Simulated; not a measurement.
## Molecular dynamics of TiNH3ClOF (part 1 of 3)

TiNH3ClOF, computed with RKS PBE-D4/def2-SVP.

It belongs to a series of runs on one base structure; here: dynamics from the start. Figures and captions count atoms from 1; the log counts them from 0 in places.

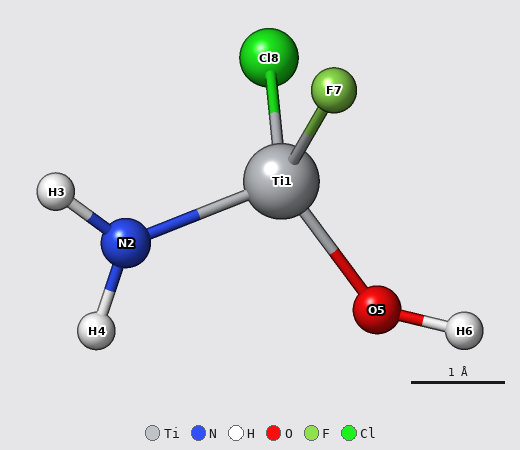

Fig. 1: The input geometry (ball-and-stick view, seen at a tilt; atoms are numbered from 1 in the order of the input). Sticks mark near contacts. Bond lengths as drawn: Cl–Ti 2.23 Å, F–Ti 1.76 Å, H–N 1.03 Å, H–O 0.97 Å, N–Ti 1.86 Å and O–Ti 1.77 Å.

**Key numbers**

- outcome: finished
- mean temperature over the second half: 286 K
- trajectory: 100 steps, 50 fs
- ensemble: nve
- temperature in the input: 700.0 K
- time step: 0.5 fs
- potential energy (last step): −41917.9589 eV
- mean-field energy (last step): −41917.7699 eV
- largest force (length of the vector) (last step): 3.378 eV/Å
- hardware: 2 threads of Intel Xeon (Granite Rapids), 32 GiB of memory available, shared host
- wall time: 2 min (CPU time 3.8 min)
- peak memory: 0.17 GiB

So short a trajectory is not equilibrated.

**Input**
```yaml
crystal:
  periodic: [false, false, false]
  atoms:
    - { symbol: Ti, position_ang: [0.020429, -0.166217, 0.093976] }
    - { symbol: "N", position_ang: [-0.032267, 0.009725, 1.946391] }
    - { symbol: H, position_ang: [-0.857188, 0.315104, 2.475258] }
    - { symbol: H, position_ang: [0.730062, -0.249364, 2.581743] }
    - { symbol: O, position_ang: [1.720002, -0.397903, -0.35726] }
    - { symbol: H, position_ang: [2.292101, -0.224095, -1.124087] }
    - { symbol: F, position_ang: [-0.7238, 1.250827, -0.634843] }
    - { symbol: Cl, position_ang: [-1.190039, -1.930777, -0.535179] }
basis:
  gaussian: { orbitals: def2-SVP }
hamiltonian:
  xc: pbe
  dispersion: d4
md:
  timestep: 0.5
  n_steps: 100
  ensemble: nve
  temperature: 700.0
  initial_velocities: maxwell_boltzmann
  seed: 835715
  masses: [{ species: H, mass: 2.014 }]
```

Run as:
```bash
dft run input.yaml --threads 2 --pin off --max-ram 3072MiB --backend cpu --events-out ev --progress --plain --runs-dir out
```

**The program's output**
```
Engine: dft, x86_64-unknown-linux-gnu
Functional definition: PBE
  parameter kappa = 0.804
  parameter beta = 0.06672455060314922
  exchange = pbe_x(kappa = kappa, mu = beta*pi^2/3)
  correlation = pbe_c(beta = beta)
1212 factors; their error is unknown
mean field evaluation 1: about -41902.1592 eV, gradient 9.2e1 eV
mean field evaluation 2: about -41513.4802 eV, gradient 4.2e2 eV
mean field evaluation 4: about -41904.5380 eV, gradient 8.4e1 eV
mean field evaluation 8: about -41918.1656 eV, gradient 1.1e0 eV
mean field evaluation 16: about -41918.1216 eV, gradient 4.7e-3 eV
mean field -41918.12161921 eV, -1540.4625563828 hartree, gradient 7.6e-5 eV, S^2 0.000000; 0 other end points of the search recorded, 0 dependent functions left out
the calculation of the forces begins
reference -41918.12172446 eV, -1540.4625602504 hartree; 33, 33 occupied and 73, 73 virtual orbitals, 1212 factors
md step     0: t =     0.00 fs  T =   700.0 K  F+E_penalty+E_count = -41918.30760395 eV  E_kin = 0.542892 eV  conserved = -41917.76471195 eV  (31 SCF iters)
these checks for a lower state are left out or cut short: starts, cluster_reference, orbital_swaps, neighbouring_geometries, increment
1212 factors; their error is unknown
mean field -41918.11958590 eV, -1540.4624816600 hartree, gradient 1.9e-5 eV, S^2 0.000000; 0 other end points of the search recorded, 0 dependent functions left out
the calculation of the forces begins
reference -41918.11969120 eV, -1540.4624855294 hartree; 33, 33 occupied and 73, 73 virtual orbitals, 1212 factors
md step     1: t =     0.50 fs  T =   697.6 K  F+E_penalty+E_count = -41918.30576881 eV  E_kin = 0.541054 eV  conserved = -41917.76471477 eV  (34 SCF iters)
[... from here on the SCF iterations and repeated set-up lines of each step are left out, up to the last step ...]
md step     2: t =     1.00 fs  T =   690.4 K  F+E_penalty+E_count = -41918.30014992 eV  E_kin = 0.535441 eV  conserved = -41917.76470878 eV  (33 SCF iters)
md step     3: t =     1.50 fs  T =   678.4 K  F+E_penalty+E_count = -41918.29087367 eV  E_kin = 0.526178 eV  conserved = -41917.76469518 eV  (32 SCF iters)
md step     4: t =     2.00 fs  T =   662.1 K  F+E_penalty+E_count = -41918.27819271 eV  E_kin = 0.513518 eV  conserved = -41917.76467491 eV  (32 SCF iters)
md step     5: t =     2.50 fs  T =   641.9 K  F+E_penalty+E_count = -41918.26246007 eV  E_kin = 0.497810 eV  conserved = -41917.76465043 eV  (31 SCF iters)
md step     6: t =     3.00 fs  T =   618.2 K  F+E_penalty+E_count = -41918.24409484 eV  E_kin = 0.479471 eV  conserved = -41917.76462351 eV  (32 SCF iters)
md step     7: t =     3.50 fs  T =   591.8 K  F+E_penalty+E_count = -41918.22355433 eV  E_kin = 0.458959 eV  conserved = -41917.76459520 eV  (32 SCF iters)
md step     8: t =     4.00 fs  T =   563.1 K  F+E_penalty+E_count = -41918.20131680 eV  E_kin = 0.436751 eV  conserved = -41917.76456568 eV  (33 SCF iters)
md step     9: t =     4.50 fs  T =   533.0 K  F+E_penalty+E_count = -41918.17787761 eV  E_kin = 0.413343 eV  conserved = -41917.76453452 eV  (33 SCF iters)
md step    10: t =     5.00 fs  T =   501.9 K  F+E_penalty+E_count = -41918.15375555 eV  E_kin = 0.389255 eV  conserved = -41917.76450099 eV  (33 SCF iters)
md step    11: t =     5.50 fs  T =   470.7 K  F+E_penalty+E_count = -41918.12950326 eV  E_kin = 0.365039 eV  conserved = -41917.76446473 eV  (33 SCF iters)
md step    12: t =     6.00 fs  T =   440.1 K  F+E_penalty+E_count = -41918.10571287 eV  E_kin = 0.341287 eV  conserved = -41917.76442602 eV  (33 SCF iters)
md step    13: t =     6.50 fs  T =   410.8 K  F+E_penalty+E_count = -41918.08301113 eV  E_kin = 0.318625 eV  conserved = -41917.76438610 eV  (33 SCF iters)
md step    14: t =     7.00 fs  T =   383.8 K  F+E_penalty+E_count = -41918.06204034 eV  E_kin = 0.297693 eV  conserved = -41917.76434704 eV  (33 SCF iters)
md step    15: t =     7.50 fs  T =   359.9 K  F+E_penalty+E_count = -41918.04342636 eV  E_kin = 0.279115 eV  conserved = -41917.76431144 eV  (34 SCF iters)
md step    16: t =     8.00 fs  T =   339.7 K  F+E_penalty+E_count = -41918.02773796 eV  E_kin = 0.263456 eV  conserved = -41917.76428206 eV  (34 SCF iters)
md step    17: t =     8.50 fs  T =   323.9 K  F+E_penalty+E_count = -41918.01544324 eV  E_kin = 0.251182 eV  conserved = -41917.76426114 eV  (34 SCF iters)
md step    18: t =     9.00 fs  T =   312.8 K  F+E_penalty+E_count = -41918.00687163 eV  E_kin = 0.242621 eV  conserved = -41917.76425096 eV  (31 SCF iters)
md step    19: t =     9.50 fs  T =   306.8 K  F+E_penalty+E_count = -41918.00218365 eV  E_kin = 0.237931 eV  conserved = -41917.76425225 eV  (33 SCF iters)
md step    20: t =    10.00 fs  T =   305.7 K  F+E_penalty+E_count = -41918.00135746 eV  E_kin = 0.237093 eV  conserved = -41917.76426486 eV  (33 SCF iters)
md step    21: t =    10.50 fs  T =   309.3 K  F+E_penalty+E_count = -41918.00419142 eV  E_kin = 0.239904 eV  conserved = -41917.76428782 eV  (33 SCF iters)
md step    22: t =    11.00 fs  T =   317.2 K  F+E_penalty+E_count = -41918.01032195 eV  E_kin = 0.246003 eV  conserved = -41917.76431863 eV  (34 SCF iters)
md step    23: t =    11.50 fs  T =   328.7 K  F+E_penalty+E_count = -41918.01925722 eV  E_kin = 0.254902 eV  conserved = -41917.76435495 eV  (34 SCF iters)
md step    24: t =    12.00 fs  T =   343.0 K  F+E_penalty+E_count = -41918.03041638 eV  E_kin = 0.266022 eV  conserved = -41917.76439413 eV  (34 SCF iters)
md step    25: t =    12.50 fs  T =   359.4 K  F+E_penalty+E_count = -41918.04317160 eV  E_kin = 0.278738 eV  conserved = -41917.76443382 eV  (34 SCF iters)
md step    26: t =    13.00 fs  T =   377.0 K  F+E_penalty+E_count = -41918.05688499 eV  E_kin = 0.292413 eV  conserved = -41917.76447225 eV  (34 SCF iters)
md step    27: t =    13.50 fs  T =   395.1 K  F+E_penalty+E_count = -41918.07093625 eV  E_kin = 0.306428 eV  conserved = -41917.76450836 eV  (34 SCF iters)
md step    28: t =    14.00 fs  T =   412.9 K  F+E_penalty+E_count = -41918.08473991 eV  E_kin = 0.320198 eV  conserved = -41917.76454157 eV  (34 SCF iters)
md step    29: t =    14.50 fs  T =   429.6 K  F+E_penalty+E_count = -41918.09775441 eV  E_kin = 0.333183 eV  conserved = -41917.76457157 eV  (34 SCF iters)
md step    30: t =    15.00 fs  T =   444.7 K  F+E_penalty+E_count = -41918.10948738 eV  E_kin = 0.344890 eV  conserved = -41917.76459772 eV  (34 SCF iters)
md step    31: t =    15.50 fs  T =   457.6 K  F+E_penalty+E_count = -41918.11950334 eV  E_kin = 0.354884 eV  conserved = -41917.76461971 eV  (34 SCF iters)
md step    32: t =    16.00 fs  T =   467.8 K  F+E_penalty+E_count = -41918.12743351 eV  E_kin = 0.362797 eV  conserved = -41917.76463641 eV  (34 SCF iters)
md step    33: t =    16.50 fs  T =   474.9 K  F+E_penalty+E_count = -41918.13299125 eV  E_kin = 0.368344 eV  conserved = -41917.76464685 eV  (34 SCF iters)
md step    34: t =    17.00 fs  T =   478.8 K  F+E_penalty+E_count = -41918.13598694 eV  E_kin = 0.371337 eV  conserved = -41917.76465036 eV  (34 SCF iters)
md step    35: t =    17.50 fs  T =   479.3 K  F+E_penalty+E_count = -41918.13633864 eV  E_kin = 0.371692 eV  conserved = -41917.76464682 eV  (34 SCF iters)
md step    36: t =    18.00 fs  T =   476.3 K  F+E_penalty+E_count = -41918.13407446 eV  E_kin = 0.369438 eV  conserved = -41917.76463691 eV  (34 SCF iters)
md step    37: t =    18.50 fs  T =   470.2 K  F+E_penalty+E_count = -41918.12932427 eV  E_kin = 0.364703 eV  conserved = -41917.76462162 eV  (32 SCF iters)
md step    38: t =    19.00 fs  T =   461.2 K  F+E_penalty+E_count = -41918.12230300 eV  E_kin = 0.357701 eV  conserved = -41917.76460222 eV  (34 SCF iters)
md step    39: t =    19.50 fs  T =   449.6 K  F+E_penalty+E_count = -41918.11328833 eV  E_kin = 0.348708 eV  conserved = -41917.76458038 eV  (34 SCF iters)
md step    40: t =    20.00 fs  T =   435.9 K  F+E_penalty+E_count = -41918.10259639 eV  E_kin = 0.338038 eV  conserved = -41917.76455807 eV  (34 SCF iters)
md step    41: t =    20.50 fs  T =   420.4 K  F+E_penalty+E_count = -41918.09055806 eV  E_kin = 0.326022 eV  conserved = -41917.76453557 eV  (34 SCF iters)
md step    42: t =    21.00 fs  T =   403.6 K  F+E_penalty+E_count = -41918.07750450 eV  E_kin = 0.312991 eV  conserved = -41917.76451394 eV  (34 SCF iters)
md step    43: t =    21.50 fs  T =   385.9 K  F+E_penalty+E_count = -41918.06375437 eV  E_kin = 0.299261 eV  conserved = -41917.76449356 eV  (34 SCF iters)
md step    44: t =    22.00 fs  T =   367.6 K  F+E_penalty+E_count = -41918.04960874 eV  E_kin = 0.285134 eV  conserved = -41917.76447455 eV  (34 SCF iters)
md step    45: t =    22.50 fs  T =   349.3 K  F+E_penalty+E_count = -41918.03534916 eV  E_kin = 0.270892 eV  conserved = -41917.76445685 eV  (34 SCF iters)
md step    46: t =    23.00 fs  T =   331.1 K  F+E_penalty+E_count = -41918.02123780 eV  E_kin = 0.256798 eV  conserved = -41917.76444012 eV  (33 SCF iters)
md step    47: t =    23.50 fs  T =   313.4 K  F+E_penalty+E_count = -41918.00751886 eV  E_kin = 0.243094 eV  conserved = -41917.76442523 eV  (33 SCF iters)
md step    48: t =    24.00 fs  T =   296.6 K  F+E_penalty+E_count = -41917.99441467 eV  E_kin = 0.230003 eV  conserved = -41917.76441206 eV  (33 SCF iters)
md step    49: t =    24.50 fs  T =   280.7 K  F+E_penalty+E_count = -41917.98212311 eV  E_kin = 0.217722 eV  conserved = -41917.76440125 eV  (33 SCF iters)
md step    50: t =    25.00 fs  T =   266.2 K  F+E_penalty+E_count = -41917.97080928 eV  E_kin = 0.206416 eV  conserved = -41917.76439310 eV  (33 SCF iters)
md step    51: t =    25.50 fs  T =   253.0 K  F+E_penalty+E_count = -41917.96059695 eV  E_kin = 0.196209 eV  conserved = -41917.76438824 eV  (33 SCF iters)
md step    52: t =    26.00 fs  T =   241.3 K  F+E_penalty+E_count = -41917.95155877 eV  E_kin = 0.187172 eV  conserved = -41917.76438717 eV  (34 SCF iters)
md step    53: t =    26.50 fs  T =   231.2 K  F+E_penalty+E_count = -41917.94370931 eV  E_kin = 0.179319 eV  conserved = -41917.76438991 eV  (34 SCF iters)
md step    54: t =    27.00 fs  T =   222.6 K  F+E_penalty+E_count = -41917.93700432 eV  E_kin = 0.172608 eV  conserved = -41917.76439606 eV  (34 SCF iters)
md step    55: t =    27.50 fs  T =   215.3 K  F+E_penalty+E_count = -41917.93134809 eV  E_kin = 0.166944 eV  conserved = -41917.76440452 eV  (34 SCF iters)
md step    56: t =    28.00 fs  T =   209.1 K  F+E_penalty+E_count = -41917.92661013 eV  E_kin = 0.162196 eV  conserved = -41917.76441379 eV  (32 SCF iters)
md step    57: t =    28.50 fs  T =   204.0 K  F+E_penalty+E_count = -41917.92264871 eV  E_kin = 0.158227 eV  conserved = -41917.76442214 eV  (34 SCF iters)
md step    58: t =    29.00 fs  T =   199.7 K  F+E_penalty+E_count = -41917.91933721 eV  E_kin = 0.154909 eV  conserved = -41917.76442809 eV  (34 SCF iters)
md step    59: t =    29.50 fs  T =   196.2 K  F+E_penalty+E_count = -41917.91658717 eV  E_kin = 0.152156 eV  conserved = -41917.76443072 eV  (34 SCF iters)
md step    60: t =    30.00 fs  T =   193.3 K  F+E_penalty+E_count = -41917.91436281 eV  E_kin = 0.149933 eV  conserved = -41917.76442977 eV  (34 SCF iters)
md step    61: t =    30.50 fs  T =   191.2 K  F+E_penalty+E_count = -41917.91268411 eV  E_kin = 0.148258 eV  conserved = -41917.76442583 eV  (34 SCF iters)
md step    62: t =    31.00 fs  T =   189.8 K  F+E_penalty+E_count = -41917.91161752 eV  E_kin = 0.147197 eV  conserved = -41917.76442003 eV  (34 SCF iters)
md step    63: t =    31.50 fs  T =   189.3 K  F+E_penalty+E_count = -41917.91125759 eV  E_kin = 0.146844 eV  conserved = -41917.76441387 eV  (34 SCF iters)
md step    64: t =    32.00 fs  T =   189.9 K  F+E_penalty+E_count = -41917.91170357 eV  E_kin = 0.147295 eV  conserved = -41917.76440873 eV  (34 SCF iters)
md step    65: t =    32.50 fs  T =   191.6 K  F+E_penalty+E_count = -41917.91303699 eV  E_kin = 0.148631 eV  conserved = -41917.76440569 eV  (34 SCF iters)
md step    66: t =    33.00 fs  T =   194.6 K  F+E_penalty+E_count = -41917.91530445 eV  E_kin = 0.150899 eV  conserved = -41917.76440525 eV  (34 SCF iters)
md step    67: t =    33.50 fs  T =   198.7 K  F+E_penalty+E_count = -41917.91850950 eV  E_kin = 0.154102 eV  conserved = -41917.76440730 eV  (34 SCF iters)
md step    68: t =    34.00 fs  T =   204.0 K  F+E_penalty+E_count = -41917.92261456 eV  E_kin = 0.158203 eV  conserved = -41917.76441118 eV  (34 SCF iters)
md step    69: t =    34.50 fs  T =   210.3 K  F+E_penalty+E_count = -41917.92755215 eV  E_kin = 0.163136 eV  conserved = -41917.76441574 eV  (34 SCF iters)
md step    70: t =    35.00 fs  T =   217.7 K  F+E_penalty+E_count = -41917.93324293 eV  E_kin = 0.168823 eV  conserved = -41917.76441973 eV  (34 SCF iters)
md step    71: t =    35.50 fs  T =   225.9 K  F+E_penalty+E_count = -41917.93961577 eV  E_kin = 0.175194 eV  conserved = -41917.76442210 eV  (34 SCF iters)
md step    72: t =    36.00 fs  T =   234.9 K  F+E_penalty+E_count = -41917.94662527 eV  E_kin = 0.182203 eV  conserved = -41917.76442231 eV  (34 SCF iters)
md step    73: t =    36.50 fs  T =   244.8 K  F+E_penalty+E_count = -41917.95426125 eV  E_kin = 0.189841 eV  conserved = -41917.76442035 eV  (34 SCF iters)
md step    74: t =    37.00 fs  T =   255.5 K  F+E_penalty+E_count = -41917.96254785 eV  E_kin = 0.198130 eV  conserved = -41917.76441768 eV  (34 SCF iters)
md step    75: t =    37.50 fs  T =   267.0 K  F+E_penalty+E_count = -41917.97152722 eV  E_kin = 0.207112 eV  conserved = -41917.76441506 eV  (32 SCF iters)
md step    76: t =    38.00 fs  T =   279.6 K  F+E_penalty+E_count = -41917.98123689 eV  E_kin = 0.216822 eV  conserved = -41917.76441509 eV  (34 SCF iters)
md step    77: t =    38.50 fs  T =   293.0 K  F+E_penalty+E_count = -41917.99167615 eV  E_kin = 0.227257 eV  conserved = -41917.76441957 eV  (34 SCF iters)
md step    78: t =    39.00 fs  T =   307.3 K  F+E_penalty+E_count = -41918.00277694 eV  E_kin = 0.238347 eV  conserved = -41917.76442993 eV  (34 SCF iters)
md step    79: t =    39.50 fs  T =   322.3 K  F+E_penalty+E_count = -41918.01438276 eV  E_kin = 0.249936 eV  conserved = -41917.76444651 eV  (34 SCF iters)
md step    80: t =    40.00 fs  T =   337.5 K  F+E_penalty+E_count = -41918.02624401 eV  E_kin = 0.261776 eV  conserved = -41917.76446848 eV  (34 SCF iters)
md step    81: t =    40.50 fs  T =   352.7 K  F+E_penalty+E_count = -41918.03803132 eV  E_kin = 0.273537 eV  conserved = -41917.76449392 eV  (34 SCF iters)
md step    82: t =    41.00 fs  T =   367.3 K  F+E_penalty+E_count = -41918.04936531 eV  E_kin = 0.284845 eV  conserved = -41917.76452036 eV  (34 SCF iters)
md step    83: t =    41.50 fs  T =   380.8 K  F+E_penalty+E_count = -41918.05985551 eV  E_kin = 0.295310 eV  conserved = -41917.76454523 eV  (34 SCF iters)
md step    84: t =    42.00 fs  T =   392.7 K  F+E_penalty+E_count = -41918.06913986 eV  E_kin = 0.304573 eV  conserved = -41917.76456649 eV  (34 SCF iters)
md step    85: t =    42.50 fs  T =   402.7 K  F+E_penalty+E_count = -41918.07691591 eV  E_kin = 0.312333 eV  conserved = -41917.76458302 eV  (34 SCF iters)
md step    86: t =    43.00 fs  T =   410.5 K  F+E_penalty+E_count = -41918.08295777 eV  E_kin = 0.318363 eV  conserved = -41917.76459470 eV  (34 SCF iters)
md step    87: t =    43.50 fs  T =   415.8 K  F+E_penalty+E_count = -41918.08711650 eV  E_kin = 0.322515 eV  conserved = -41917.76460198 eV  (34 SCF iters)
md step    88: t =    44.00 fs  T =   418.7 K  F+E_penalty+E_count = -41918.08930835 eV  E_kin = 0.324701 eV  conserved = -41917.76460696 eV  (34 SCF iters)
md step    89: t =    44.50 fs  T =   418.9 K  F+E_penalty+E_count = -41918.08949025 eV  E_kin = 0.324880 eV  conserved = -41917.76461056 eV  (33 SCF iters)
md step    90: t =    45.00 fs  T =   416.5 K  F+E_penalty+E_count = -41918.08763737 eV  E_kin = 0.323023 eV  conserved = -41917.76461391 eV  (33 SCF iters)
md step    91: t =    45.50 fs  T =   411.5 K  F+E_penalty+E_count = -41918.08372355 eV  E_kin = 0.319106 eV  conserved = -41917.76461785 eV  (33 SCF iters)
md step    92: t =    46.00 fs  T =   403.7 K  F+E_penalty+E_count = -41918.07771103 eV  E_kin = 0.313089 eV  conserved = -41917.76462198 eV  (33 SCF iters)
md step    93: t =    46.50 fs  T =   393.2 K  F+E_penalty+E_count = -41918.06955487 eV  E_kin = 0.304930 eV  conserved = -41917.76462512 eV  (33 SCF iters)
md step    94: t =    47.00 fs  T =   379.8 K  F+E_penalty+E_count = -41918.05922077 eV  E_kin = 0.294595 eV  conserved = -41917.76462552 eV  (32 SCF iters)
md step    95: t =    47.50 fs  T =   363.7 K  F+E_penalty+E_count = -41918.04671434 eV  E_kin = 0.282093 eV  conserved = -41917.76462088 eV  (34 SCF iters)
md step    96: t =    48.00 fs  T =   344.9 K  F+E_penalty+E_count = -41918.03211735 eV  E_kin = 0.267508 eV  conserved = -41917.76460905 eV  (34 SCF iters)
md step    97: t =    48.50 fs  T =   323.7 K  F+E_penalty+E_count = -41918.01562259 eV  E_kin = 0.251034 eV  conserved = -41917.76458839 eV  (34 SCF iters)
md step    98: t =    49.00 fs  T =   300.4 K  F+E_penalty+E_count = -41917.99755934 eV  E_kin = 0.233001 eV  conserved = -41917.76455844 eV  (34 SCF iters)
md step    99: t =    49.50 fs  T =   275.8 K  F+E_penalty+E_count = -41917.97840118 eV  E_kin = 0.213881 eV  conserved = -41917.76452037 eV  (34 SCF iters)
these checks for a lower state are left out or cut short: starts, cluster_reference, orbital_swaps, neighbouring_geometries, increment
1212 factors; their error is unknown
mean field -41917.76977856 eV, -1540.4496264772 hartree, gradient 1.7e-5 eV, S^2 0.000000; 0 other end points of the search recorded, 0 dependent functions left out
the calculation of the forces begins
reference -41917.76988302 eV, -1540.4496303161 hartree; 33, 33 occupied and 73, 73 virtual orbitals, 1212 factors
1212 factors; their error is unknown
mean field evaluation 832: about -41917.7698 eV, gradient 1.8e-5 eV
mean field -41917.76977856 eV, -1540.4496264772 hartree, gradient 1.8e-5 eV, S^2 0.000000; 1 other end points of the search recorded, 0 dependent functions left out
the calculation of the forces begins
reference -41917.76988302 eV, -1540.4496303161 hartree; 33, 33 occupied and 73, 73 virtual orbitals, 1212 factors
md step   100: t =    50.00 fs  T =   250.5 K  F+E_penalty+E_count = -41917.95874998 eV  E_kin = 0.194273 eV  conserved = -41917.76447655 eV  (32 SCF iters)
```
